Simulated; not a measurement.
# Single-point calculation of C3H12InP (charge −1)

The run: single-point calculation of C3H12InP, charge −1, multiplicity 2. Method and program: r2SCAN/def2-SVP, UKS, core potentials def2-SVP.

The geometry was optimised with wB97X-V/def2-SVP.

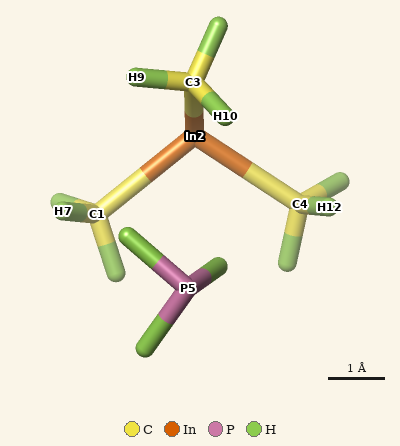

*The structure (stick view, seen at a tilt; atoms are numbered from 1 in the order of the input). Sticks mark near contacts.*

Bond lengths as drawn: C–H 1.11 Å, C–In 2.25 to 2.26 Å and H–P 1.42 to 1.43 Å.

**The input**
```yaml
crystal:
  periodic: [false, false, false]
  atoms:
    - {symbol: C, position_ang: [-0.977302, 0.985038, -1.609159]}
    - {symbol: In, position_ang: [0.859049, -0.285940, -1.290322]}
    - {symbol: C, position_ang: [2.095356, 0.686798, 0.324082]}
    - {symbol: C, position_ang: [0.179329, -2.287039, -0.491788]}
    - {symbol: P, position_ang: [-1.223631, 0.522222, 2.349056]}
    - {symbol: H, position_ang: [-1.096921, 1.305061, -2.660202]}
    - {symbol: H, position_ang: [-0.935828, 1.900925, -0.987959]}
    - {symbol: H, position_ang: [-1.894448, 0.432200, -1.325861]}
    - {symbol: H, position_ang: [1.968900, 1.786632, 0.317257]}
    - {symbol: H, position_ang: [1.793282, 0.322093, 1.326649]}
    - {symbol: H, position_ang: [3.175409, 0.478226, 0.215522]}
    - {symbol: H, position_ang: [0.439304, -2.398448, 0.579494]}
    - {symbol: H, position_ang: [0.642529, -3.134588, -1.028870]}
    - {symbol: H, position_ang: [-0.918618, -2.401641, -0.582941]}
    - {symbol: H, position_ang: [-0.647958, 1.651682, 1.704923]}
    - {symbol: H, position_ang: [-0.917574, -0.366867, 1.282912]}
    - {symbol: H, position_ang: [-2.540878, 0.803655, 1.877208]}
basis:
  gaussian: {orbitals: def2-SVP}
total_charge: -1
magnetization: {spin_polarized: true, initial_magnetization: 1}
hamiltonian: {xc: {name: r2SCAN}}
```

Run as:
```bash
dft run input.yaml --threads 8 --pin off --max-ram 17400MiB --events-out events.jsonl --progress --plain --runs-dir runs
```

**Output**
```
Functional definition: r2SCAN
  name "r2SCAN"
  parameter k0 = 0.174
  parameter k1 = 0.065
  parameter a1 = 4.9479
  exchange = r2scan_x(k0 = k0, k1 = k1, a1 = a1)
  correlation = r2scan_c
1693 factors; their error is unknown
mean field evaluation 1: about -17749.3242 eV, gradient 4.9e1 eV
mean field evaluation 2: about -17731.2968 eV, gradient 7.1e1 eV
mean field evaluation 4: about -17762.1597 eV, gradient 2.3e0 eV
mean field evaluation 8: about -17762.1997 eV, gradient 1.4e-1 eV
mean field evaluation 16: about -17762.1600 eV, gradient 4.1e-4 eV
mean field -17762.15998427 eV, -652.7473397975 hartree, gradient 2.2e-5 eV, S^2 0.751828; 0 other end points of the search recorded, 0 dependent functions left out
reference -17762.16000266 eV, -652.7473404731 hartree; 34, 33 occupied and 112, 113 virtual orbitals, 1693 factors
Total energy: -17762.16000266 eV, -652.7473404731 hartree
```

**Key numbers**

```tsv
quantity	value
outcome	converged
total energy	−652.747340 hartree
basis functions	146
⟨S²⟩	0.752
SCF solution under orbital rotations	stable
hardware	8 threads of AMD EPYC (Zen 5), 32 GiB of memory available, shared host
wall time	1.5 s (CPU time 10 s)
peak memory	0.38 GiB
```
